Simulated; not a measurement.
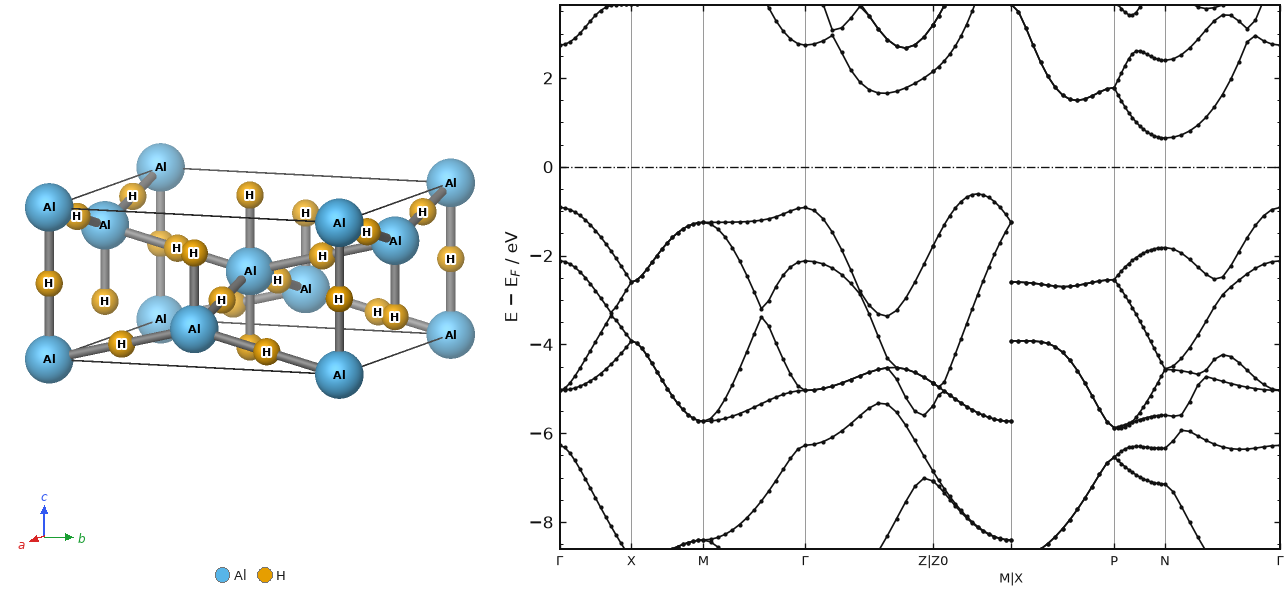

Band structure, beside the structure. Energies are counted from the Fermi level.

The input:

```
crystal:
  lattice:
    - [-3.4276432261, 3.4276432261, 1.6905623672]
    - [3.4276432261, -3.4276432261, 1.6905623672]
    - [3.4276432261, 3.4276432261, -1.6905623672]
  atoms:
    - { symbol: Al, position: [0.0, 0.0, 0.0] }
    - { symbol: Al, position: [0.75, 0.25, 0.5] }
    - { symbol: H, position: [0.5, 0.5, 0.0] }
    - { symbol: H, position: [0.875, 0.625, 0.75] }
    - { symbol: H, position: [0.875, 0.125, 0.25] }
    - { symbol: H, position: [0.875, 0.125, 0.75] }
    - { symbol: H, position: [0.375, 0.125, 0.25] }
    - { symbol: H, position: [0.25, 0.75, 0.5] }
basis:
  ecutwfc: 420
kpoints:
  mp_grid: { grid: [10, 10, 10] }
  band_path:
    path:
      - [[0.0, 0.0, 0.0], [0.0, 0.0, 0.5], [-0.5, 0.5, 0.5], [0.0, 0.0, 0.0], [0.31081507, 0.31081507, -0.31081507]]
      - [[-0.31081507, 0.68918493, 0.31081507], [-0.5, 0.5, 0.5]]
      - [[0.0, 0.0, 0.5], [0.25, 0.25, 0.25], [0.0, 0.5, 0.0], [0.0, 0.0, 0.0]]
    npoints: 14
hamiltonian:
  xc: pbe
scf:
  occupations: { method: gaussian, width: 0.02 }
  n_extra_bands: 20
output:
  forces: true
  stress: true
  eigenvalues: true
  populations: true
  dos: { projected: true, de: 0.02, nscf_kmesh: { grid: [15, 15, 15] } }
  bader: true
  write_density: true
  write_potential: true
  elf: true
  volumetric_format: npy
```

Launched with:
```bash
dft run input.yaml --threads 1 --pin off --max-ram 2048MiB --backend cpu --events-out ev --progress --plain --runs-dir out
```

### Metal, semiconductor or insulator, and what is the gap?

A semiconductor. The gap along this path is 1.26 eV and indirect, from the valence-band top between Z0 and M to the conduction-band bottom at N; the smallest direct gap is 2.47 eV, at N.

### What are the direct gaps at Γ, P and N?

The direct gaps are 3.65 eV at Γ, 4.33 eV at P and 2.47 eV at N.

The structure is an invented one, so it need not be a known or stable phase.

Cost: the PBE single point behind this (8 atoms in its input) took 83 s of wall time on one thread of Arm Neoverse V2, with a peak memory of 0.56 GiB. The host was shared, so the time is rough. The program was a development build.
